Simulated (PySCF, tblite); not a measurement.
# C4H10FGaO: geometry, infrared bands and NMR shifts

Wanted: the infrared bands and NMR shifts of C4H10FGaO (`CC[C@H](C)[O][GaH][F]`), by calculation.

Computed with tblite 0.8.0 and PySCF 2.14.0, with density-fitted response routines of our own, on a single molecule in the gas phase. Atoms are numbered from 0 throughout.

### 1 Starting geometry

17 atoms, charge 0, multiplicity 1; geometry from: force field or distance geometry start.

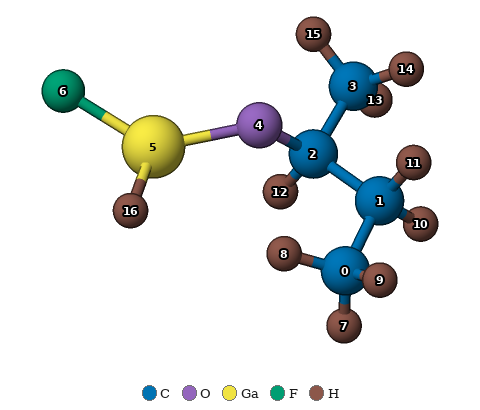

As it starts; carbon blue, oxygen purple, gallium yellow, fluorine teal, hydrogen brown, atoms numbered.

### 2 Geometry optimisation with GFN2-xTB

What the job is given:

```
{"job": {"kind": "relax", "xc": "GFN2-xTB", "basis": "xTB"}, "charge": 0, "multiplicity": 1}
C     -1.124100    -1.661500     0.070200
C     -1.258600    -0.207000    -0.347300
C     -0.068400     0.612900     0.160600
C     -0.299500     2.030100    -0.308900
O      1.127600     0.110600    -0.361400
Ga     2.535500    -0.479600     0.631000
F      4.217500     0.109100     0.980200
H     -1.622700    -1.895700     1.011400
H     -0.033900    -1.862800     0.159100
H     -1.517100    -2.321300    -0.736800
H     -2.188700     0.195400     0.098000
H     -1.343700    -0.146800    -1.453000
H     -0.002900     0.584200     1.270400
H     -0.913600     2.643000     0.348300
H     -0.836900     1.969600    -1.282700
H      0.680600     2.486700    -0.538000
H      2.642000    -2.154800     0.587900
```

Run with:

```bash
OMP_NUM_THREADS=1 python probes_run.py task.json out
```

This one command runs all jobs of the session in turn.

Output:

```text
step      E/eV     max force
  0    -645.68138    1.577
  1    -645.83016    1.328
  2    -645.96197    0.936
  3    -646.04014    0.709
  4    -646.09311    0.646
  5    -646.13642    0.665
  6    -646.16362    0.482
  7    -646.18836    0.478
  8    -646.21053    0.438
  9    -646.22548    0.447
 10    -646.23622    0.331
 11    -646.24613    0.236
 12    -646.25610    0.274
 13    -646.26669    0.322
 14    -646.27847    0.320
 15    -646.29024    0.251
 16    -646.30074    0.259
 17    -646.31038    0.278
 18    -646.32001    0.224
 19    -646.32814    0.192
 20    -646.33509    0.239
 21    -646.34290    0.271
 22    -646.35270    0.352
 23    -646.36437    0.444
 24    -646.37720    0.409
 25    -646.39083    0.251
 26    -646.40520    0.364
 27    -646.42219    0.453
 28    -646.44017    0.394
 29    -646.45265    0.228
 30    -646.46141    0.288
 31    -646.46039    0.409
 32    -646.47314    0.214
 33    -646.47677    0.136
 34    -646.48269    0.181
 35    -646.48574    0.196
 36    -646.49045    0.190
 37    -646.49381    0.150
 38    -646.49773    0.162
 39    -646.50144    0.198
 40    -646.50595    0.192
 41    -646.50947    0.137
 42    -646.51164    0.093
 43    -646.51339    0.112
 44    -646.51580    0.132
 45    -646.51859    0.125
 46    -646.52101    0.116
 47    -646.52292    0.097
 48    -646.52489    0.116
 49    -646.52772    0.153
 50    -646.53088    0.149
 51    -646.53347    0.134
 52    -646.53539    0.109
 53    -646.53711    0.081
 54    -646.53898    0.085
 55    -646.54151    0.128
 56    -646.54369    0.138
 57    -646.54523    0.107
 58    -646.54659    0.084
 59    -646.54802    0.100
 60    -646.54955    0.105
 61    -646.55079    0.090
 62    -646.55181    0.082
 63    -646.55267    0.087
 64    -646.55419    0.106
 65    -646.55550    0.101
 66    -646.55656    0.076
 67    -646.55739    0.078
 68    -646.55830    0.074
 69    -646.55930    0.098
 70    -646.56024    0.067
 71    -646.56103    0.061
 72    -646.56172    0.055
 73    -646.56236    0.059
 74    -646.56285    0.077
 75    -646.56326    0.044
 76    -646.56356    0.036
 77    -646.56397    0.053
 78    -646.56437    0.084
 79    -646.56526    0.097
 80    -646.56617    0.079
 81    -646.56702    0.073
 82    -646.56770    0.056
 83    -646.56846    0.082
 84    -646.56940    0.092
 85    -646.57041    0.068
 86    -646.57138    0.098
 87    -646.57229    0.083
 88    -646.57382    0.171
 89    -646.57597    0.178
 90    -646.58022    0.163
 91    -646.58142    0.180
 92    -646.58313    0.114
 93    -646.58465    0.105
 94    -646.58576    0.133
 95    -646.58742    0.106
 96    -646.58936    0.083
 97    -646.59098    0.086
 98    -646.59318    0.085
 99    -646.59479    0.092
100    -646.59589    0.086
101    -646.59690    0.071
102    -646.59793    0.055
103    -646.59895    0.052
104    -646.59972    0.062
105    -646.60026    0.070
106    -646.60070    0.106
107    -646.60140    0.061
108    -646.60250    0.046
109    -646.60321    0.056
110    -646.60404    0.053
111    -646.60457    0.056
112    -646.60502    0.049
113    -646.60549    0.055
114    -646.60605    0.052
115    -646.60661    0.045
116    -646.60715    0.053
117    -646.60774    0.061
118    -646.60849    0.066
119    -646.60940    0.066
120    -646.61021    0.077
121    -646.61074    0.073
122    -646.61114    0.072
123    -646.61163    0.043
124    -646.61225    0.060
125    -646.61294    0.071
126    -646.61364    0.093
127    -646.61456    0.102
128    -646.61601    0.103
129    -646.61830    0.150
130    -646.62048    0.136
131    -646.62215    0.083
132    -646.62277    0.074
133    -646.62309    0.044
134    -646.62331    0.026
135    -646.62347    0.023
136    -646.62364    0.025
137    -646.62372    0.026
138    -646.62382    0.024
139    -646.62391    0.023
140    -646.62397    0.019
141    -646.62402    0.013
142    -646.62406    0.014
143    -646.62411    0.015
144    -646.62417    0.013
145    -646.62421    0.014
146    -646.62425    0.013
147    -646.62429    0.014
148    -646.62434    0.018
149    -646.62445    0.025
150    -646.62464    0.044
151    -646.62498    0.061
152    -646.62543    0.059
153    -646.62579    0.032
154    -646.62596    0.028
155    -646.62603    0.021
156    -646.62610    0.016
157    -646.62618    0.018
158    -646.62625    0.024
159    -646.62631    0.018
160    -646.62636    0.021
161    -646.62643    0.017
162    -646.62649    0.015
163    -646.62653    0.010
164    -646.62655    0.008
```

Step by step: (not every step is listed)

```tsv
step	energy from step 0 (eV)	largest force (eV/Å)
0	0.0000	1.5769
1	-0.1488	1.3279
2	-0.2806	0.9358
3	-0.3588	0.7094
4	-0.4117	0.6458
5	-0.4550	0.6650
6	-0.4822	0.4816
7	-0.5070	0.4775
8	-0.5291	0.4377
23	-0.6830	0.4444
38	-0.8164	0.1621
53	-0.8557	0.0814
68	-0.8769	0.0743
83	-0.8871	0.0818
98	-0.9118	0.0845
113	-0.9241	0.0549
128	-0.9346	0.1035
143	-0.9427	0.0145
158	-0.9449	0.0239
159	-0.9449	0.0185
160	-0.9450	0.0212
161	-0.9451	0.0175
162	-0.9451	0.0152
163	-0.9452	0.0103
164	-0.9452	0.0082
```

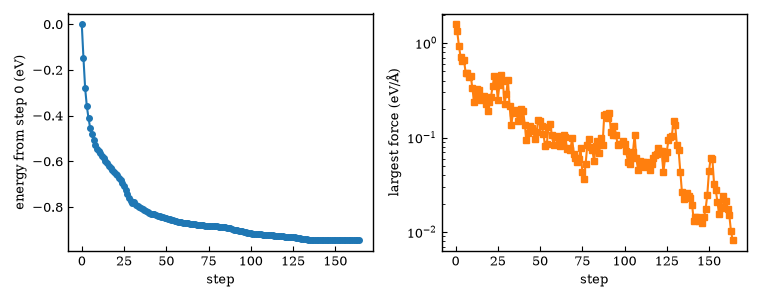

Energy and force, step by step.

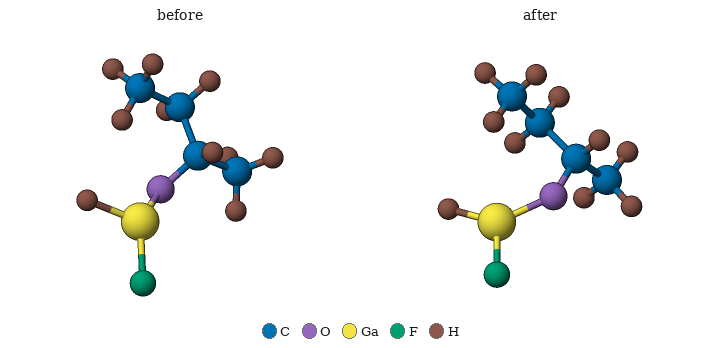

The geometry before (left) and after (right).

Distances of close pairs at the start and the end, largest changes first:

```tsv
bond	before (Å)	after (Å)	change (Å)
Ga5–H16	1.679	1.517	-0.162
O4–Ga5	1.821	1.735	-0.086
Ga5–F6	1.816	1.734	-0.082
C0–H9	1.114	1.087	-0.027
C3–H14	1.114	1.090	-0.023
C3–H15	1.105	1.087	-0.018
C0–H8	1.112	1.096	-0.016
C1–H10	1.107	1.091	-0.016
```

The final coordinates are the input of the step that follows.

### 3 Vibrational analysis with GFN2-xTB

What the job is given:

```
{"job": {"kind": "ir", "xc": "GFN2-xTB", "basis": "xTB"}, "charge": 0, "multiplicity": 1}
C     -1.046239    -1.668406     0.395165
C     -0.941743    -0.353021    -0.362365
C     -0.222260     0.736148     0.443564
C     -0.281730     2.073520    -0.289885
O      1.125474     0.403864     0.697987
Ga     2.305591    -0.640816    -0.026925
F      3.877834    -0.334068     0.637588
H     -1.647626    -1.544482     1.292933
H     -0.053141    -2.020444     0.697660
H     -1.502755    -2.433014    -0.228811
H     -1.940427     0.003215    -0.619496
H     -0.376993    -0.501188    -1.292095
H     -0.706898     0.836906     1.424962
H     -1.312064     2.397509    -0.411457
H      0.182762     1.971366    -1.271147
H      0.265545     2.825224     0.272833
H      2.267672    -1.740283    -1.071500
```

Output:

```text
mode    cm-1     km/mol
  1      37.7      8.32
  2      70.2      4.08
  3      85.7      5.32
  4     126.9      7.76
  5     153.8      4.70
  6     209.8      0.08
  7     226.1      1.93
  8     264.9      4.24
  9     328.8      9.64
 10     356.5     39.08
 11     447.1     11.96
 12     484.5     80.35
 13     492.6     39.07
 14     525.6     12.96
 15     536.5     82.22
 16     814.0      0.79
 17     858.8      4.35
 18     963.1     28.74
 19     987.9     14.42
 20    1020.5     44.84
 21    1075.7      7.72
 22    1116.3      5.69
 23    1137.7     35.14
 24    1164.9     25.11
 25    1241.4      0.37
 26    1277.8      3.94
 27    1297.0     22.78
 28    1339.3      3.42
 29    1396.4      6.66
 30    1407.2      4.84
 31    1459.1      0.85
 32    1472.8      4.50
 33    1482.2      1.48
 34    1487.7      2.12
 35    1488.9      3.66
 36    1805.1    224.94
 37    2872.8     33.93
 38    2901.7     62.26
 39    2920.5     69.42
 40    2988.6     38.58
 41    2999.1     38.65
 42    3035.9     28.10
 43    3037.7     16.90
 44    3038.7     37.28
 45    3047.0     18.30
```

The strongest bands and the atoms that carry them (share of the mass-weighted mode):

```tsv
cm⁻¹	km/mol	atoms
356	39.1	H16 54 %, O4 18 %
484	80.3	F6 59 %, Ga5 17 %
493	39.1	O4 35 %, H16 12 %, C1 11 %
536	82.2	H16 82 %
1020	44.8	H10 25 %, H9 16 %, H8 11 %
1805	224.9	H16 98 %
2902	62.3	H11 89 %
2920	69.4	H8 92 %
```

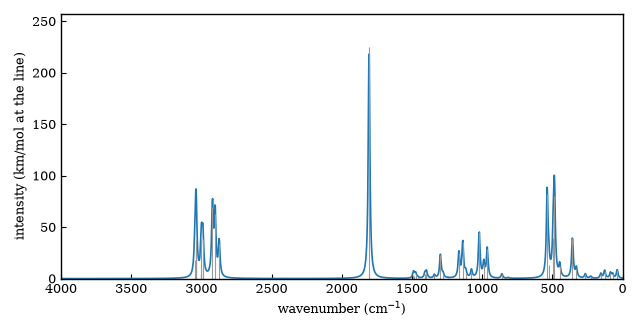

The infrared spectrum from these modes, unscaled. Lines are broadened to a width of 14 cm⁻¹ (Lorentzian).

### 4 Shielding tensors: PBE0/pcSseg-1

The job, as its differences from that of step 3:

```diff
@@ -1,2 +1,2 @@
-{"job": {"kind": "ir", "xc": "GFN2-xTB", "basis": "xTB"}, "charge": 0, "multiplicity": 1}
+{"job": {"kind": "nmr", "xc": "PBE0", "basis": "pcSseg-1"}, "charge": 0, "multiplicity": 1}
 C     -1.046239    -1.668406     0.395165
```

Level: GIAO PBE0/pcSseg-1 NMR shielding, non-relativistic, gas phase.

Output:

```text
coarse grid: 63336 points
cycle   1  E = -2257.3256226312  dE =  6.261e-02  |g| = 1.365e+00  |ddm| = 3.645e+00
cycle   2  E = -2256.6930305533  dE =  6.326e-01  |g| = 2.331e+00  |ddm| = 2.233e+00
cycle   3  E = -2257.5461982603  dE = -8.532e-01  |g| = 3.446e-01  |ddm| = 1.739e+00
cycle   4  E = -2257.5664062997  dE = -2.021e-02  |g| = 1.160e-01  |ddm| = 2.976e-01
cycle   5  E = -2257.5681319438  dE = -1.726e-03  |g| = 4.375e-02  |ddm| = 9.088e-02
cycle   6  E = -2257.5684254760  dE = -2.935e-04  |g| = 8.145e-03  |ddm| = 2.688e-02
cycle   7  E = -2257.5684358681  dE = -1.039e-05  |g| = 1.672e-03  |ddm| = 6.074e-03
cycle   8  E = -2257.5684363206  dE = -4.525e-07  |g| = 5.346e-04  |ddm| = 1.510e-03
final grid: 134656 points
cycle   9  E = -2257.5683532024  dE = -7.403e-08  |g| = 6.306e-04  |ddm| = 1.825e-03
cycle  10  E = -2257.5683531535  dE =  4.886e-08  |g| = 8.009e-04  |ddm| = 9.929e-04
cycle  11  E = -2257.5683532887  dE = -1.352e-07  |g| = 9.469e-05  |ddm| = 5.643e-04
cycle  12  E = -2257.5683532902  dE = -1.481e-09  |g| = 1.198e-05  |ddm| = 5.819e-05
cycle  13  E = -2257.5683532902  dE = -3.274e-11  |g| = 6.965e-06  |ddm| = 1.317e-05
converged SCF energy = -2257.5683532902

GIAO shielding tensors (ppm)
atom      isotropic    diamagn.    paramagn.     s11        s22        s33       span
  0 C      173.130     247.849     -74.718    160.913    173.333    185.145     24.233
  1 C      147.856     252.231    -104.374    134.378    138.810    170.380     36.002
  2 C      107.781     242.287    -134.506     85.670     97.327    140.346     54.676
  3 C      155.520     247.940     -92.420    133.618    146.961    185.981     52.362
  4 O      202.565     402.747    -200.182     62.180    238.936    306.579    244.399
  5 Ga    1495.018    2641.239   -1146.221   1290.258   1453.749   1741.048    450.790
  6 F      325.049     475.551    -150.502    186.283    386.192    402.672    216.388
  7 H       30.688      29.995       0.694     26.422     27.900     37.743     11.321
  8 H       30.365      31.326      -0.960     24.815     31.996     34.285      9.470
  9 H       30.508      29.147       1.362     26.080     27.442     38.004     11.925
 10 H       29.993      32.438      -2.445     24.552     30.071     35.356     10.804
 11 H       30.504      33.828      -3.324     28.817     29.495     33.200      4.383
 12 H       27.627      31.410      -3.783     24.859     25.684     32.338      7.479
 13 H       30.589      29.862       0.727     26.273     28.133     37.361     11.089
 14 H       30.814      30.850      -0.035     28.171     29.655     34.617      6.446
 15 H       29.812      29.165       0.647     25.884     27.577     35.974     10.091
 16 H       26.205      28.275      -2.070     19.115     21.288     38.212     19.097
```

Wall time 61 s (1 thread of Arm Neoverse N1, shared host); peak memory 0.79 GiB.

Shifts follow as δ = σ(reference) − σ, with reference shieldings (ppm) from runs at the same level and on the same kind of geometry: 1H TMS 31.72, 13C TMS 186.9, 19F CFCl3 170.9, 17O H2O 336.1. The references are single molecules in the gas phase, so shifts against H2O, NH3, PH3, H3PO4 or CFCl3 are not on the usual liquid scales and can be off by tens of ppm. Atoms listed in one row are averaged.

```tsv
atoms	environment	σ (ppm)	δ (ppm)
C2	sp3 CH bonded to O	107.8	79.1
C1	sp3 CH2	147.9	39.1
C3	methyl carbon	155.5	31.4
C0	methyl carbon	173.1	13.8
H16	hydrogen on a Ga bonded to F, O	26.20	5.51
H12	hydrogen on an sp3 CH bonded to O	27.63	4.09
H10	hydrogen on an sp3 CH2	29.99	1.72
H13, H14, H15	hydrogen on a methyl carbon	30.41	1.31
H11	hydrogen on an sp3 CH2	30.50	1.21
H7, H8, H9	hydrogen on a methyl carbon	30.52	1.20
O4	oxygen bonded to C, Ga	202.6	133.5
Ga5	Ga bonded to F, O, H	1495	–
F6	fluorine bonded to Ga	325.0	-154.1
```

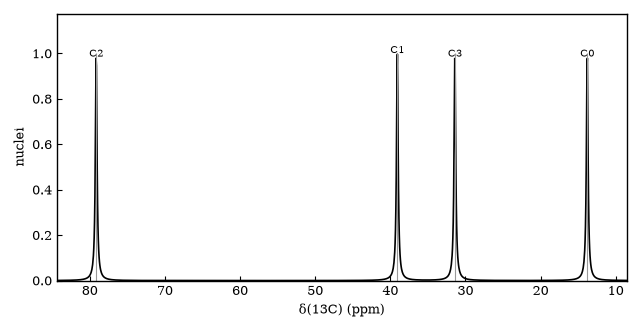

13C lines at the computed shifts, without couplings. Lines are broadened to a width of 0.26 ppm (Lorentzian).

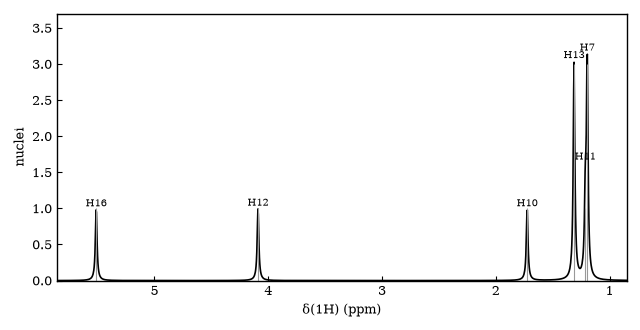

1H lines at the computed shifts, without couplings. Lines are broadened to a width of 0.02 ppm (Lorentzian).

Charges from the same density, by scheme (e):

```tsv
atoms	Mulliken	IAO	Hirshfeld	ESP fit
C0	-0.26	-0.41	-0.12	-0.38
C1	-0.30	-0.26	-0.07	0.03
C2	0.06	0.12	0.05	0.39
C3	-0.21	-0.43	-0.13	-0.59
O4	-0.73	-0.60	-0.27	-0.61
Ga5	0.96	1.03	0.59	1.07
F6	-0.50	-0.54	-0.31	-0.47
```

Hirshfeld charges:

C0 -0.12; C1 -0.07; C2 0.05; C3 -0.13; O4 -0.27; Ga5 0.59; F6 -0.31; H7 0.04; H8 0.03; H9 0.04; H10 0.04; H11 0.03; H12 0.04; H13 0.04; H14 0.04; H15 0.04; H16 -0.09

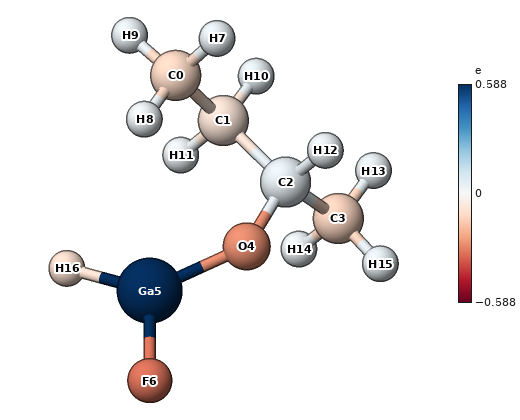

Hirshfeld charges, as colours on the atoms.

Mayer bond orders: C0–C1 1.05, C1–C2 1.00, C2–C3 1.04, C2–O4 0.87, O4–Ga5 0.88, Ga5–F6 0.85.

### 5 Outcome

```
                                                              quantity                                   value
                             strongest single infrared mode (GFN2-xTB)                   1805 cm⁻¹, 225 km/mol
                                          zero-point energy (GFN2-xTB)                           82.2 kcal/mol
                                13C shifts against TMS (PBE0/pcSseg-1)              79.1, 39.1, 31.4, 13.8 ppm
1H shifts against TMS (PBE0/pcSseg-1, means over atoms taken as alike)  5.51, 4.09, 1.72, 1.31, 1.21, 1.20 ppm
                                17O shifts against H2O (PBE0/pcSseg-1)                               133.5 ppm
                              19F shifts against CFCl3 (PBE0/pcSseg-1)                              -154.1 ppm
                                      shieldings of Ga (PBE0/pcSseg-1)                          Ga5 1495.0 ppm
```

In words: Over 164 steps the energy fell by 0.945 eV; of the close pairs, Ga5–H16 changed most, 1.679 to 1.517 Å. All 45 modes are real, so the xTB geometry is a minimum. The strongest single mode, at 1805 cm⁻¹, moves mainly H16. GFN2-xTB is a fitted tight-binding method: band positions and strengths are rough. Its intensities can rank the bands wrongly. C2 (sp3 CH bonded to O) lies farthest downfield among carbon, at 79.1 ppm; deshielded by the electronegative neighbour. At PBE0/pcSseg-1: The largest span, 451 ppm, is at Ga5, where the paramagnetic term is -1146 ppm. Spin-orbit coupling is left out, which matters for shieldings and couplings at and beside the heavy atoms.
